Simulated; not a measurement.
# CsTl2H3: from a guess to a relaxed structure

Where does this trial cell of CsTl2H3 go when cell and atoms are let free?

Program: an electronic-structure code. Level of theory: DFT PBE, scalar-relativistic, plane waves, PAW. These are calculated values, not measurements.

1 further run of the same task is left out (it didn't finish).

## (1) The system as given

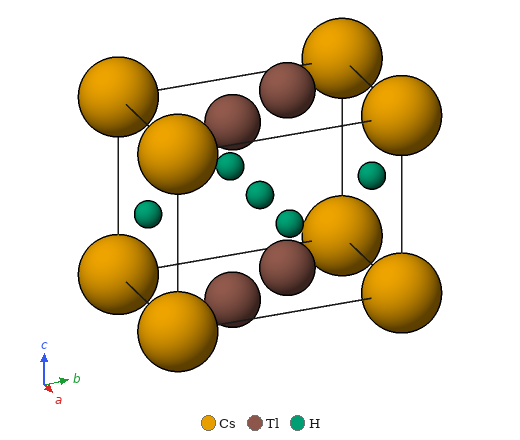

Start, viewed slightly off an axis; caesium amber, thallium brown, hydrogen teal. Atoms on the faces are drawn again on the opposite ones.

Coordinates:

```cif
data_structure
_symmetry_space_group_name_H-M 'P6/mmm'
_symmetry_Int_Tables_number 191
_cell_length_a 6.2732
_cell_length_b 6.2732
_cell_length_c 3.8004
_cell_angle_alpha 90.000
_cell_angle_beta 90.000
_cell_angle_gamma 120.000
_cell_volume 129.52
loop_
_atom_site_label
_atom_site_type_symbol
_atom_site_symmetry_multiplicity
_atom_site_Wyckoff_symbol
_atom_site_fract_x
_atom_site_fract_y
_atom_site_fract_z
_atom_site_occupancy
Cs1 Cs 1 a 0.00000 0.00000 0.00000 1
Tl1 Tl 2 c 0.33333 0.66667 0.00000 1
H1 H 3 g 0.50000 0.00000 0.50000 1
```

The cell is invented: species swapped into a database cell of YbCo3B2 (P6/mmm, No. 191), with Cs on the Yb sites, H on the Co sites and Tl on the B sites. Lengths come from tabulated atomic sizes and are only a guess.

## (2) Probe: one point on a coarse mesh

Input file input.yaml:

```yaml
crystal:
  lattice:
    - [6.27324179, 0.0, 0.0]
    - [-3.13662089, 5.43278675, 0.0]
    - [0.0, 0.0, 3.80043923]
  atoms:
    - { symbol: Cs, position: [0.0, 0.0, 0.0] }
    - { symbol: Tl, position: [0.33333333, 0.66666667, 0.0] }
    - { symbol: Tl, position: [0.66666667, 0.33333333, 0.0] }
    - { symbol: H, position: [0.5, 0.0, 0.5] }
    - { symbol: H, position: [0.5, 0.5, 0.5] }
    - { symbol: H, position: [0.0, 0.5, 0.5] }
basis:
  ecutwfc: 420
kpoints:
  mp_grid: { grid: [3, 3, 4] }
hamiltonian:
  xc: pbe
scf:
  occupations: { method: gaussian, width: 0.1 }
  lower_state_search: "off"
output:
  forces: true
  stress: true
  eigenvalues: true
```

Run with:

```sh
> dft run input.yaml --threads 1 --pin off --max-ram 2048MiB --backend cpu --events-out ev --progress --plain --runs-dir out
```

Log, shortened:

```text
[...]
SCF converged after 6 iterations
Free energy (F): -28604.744829 eV
[...]
E sigma→0 (E₀):  -28604.739347 eV
Entropy (-TS):   -0.010964 eV (-1.827 meV/atom)
Fermi energy:    7.248123 eV
[...]
--- Forces (eV/Å), atoms counted from 1 ---
  atom   1  Cs    -0.00000000    -0.00000000    -0.00000000
  atom   2  Tl    -0.00000000    -0.00000000     0.00000000
  atom   3  Tl     0.00000000     0.00000000    -0.00000000
  atom   4  H     -0.00000000     0.00000000     0.00000000
  atom   5  H     -0.00000000    -0.00000000     0.00000000
  atom   6  H      0.00000000     0.00000000    -0.00000000
[...]
--- Stress (GPa, compression-positive) ---
        1.783729       0.000000       0.000000
       -0.000000       1.783729      -0.000000
        0.000000      -0.000000      -1.280776
  P = ⅓ Tr σ = 0.7622 GPa (7.622 kbar)
--- Band table (eV; the first three rows and the last of 9) ---
  k-point 0: bands = ["-16.2920", "-4.5837", "-4.5837", "-4.5433", "-4.5433", "-4.5212", "-4.3776", "-4.3354", "-4.3354", "-4.2534", "-4.2534", "-3.0121", "-3.0121", "-2.4137", "-1.4521", "1.8803", "3.4499", "3.4499", "7.6682", "9.4957", "9.4957", "9.7840", "10.3438", "10.3438", "10.8722"]
[...]
```

Wall time 4.6 s (1 thread of Arm Neoverse N1, shared host); peak memory 0.35 GiB.

From the probe: pressure 0.8 GPa, largest force 0.00 eV/Å, gap on this mesh none (metal). The relaxation goes to the converged mesh at once.

(Part 1 of 3 ends here.)
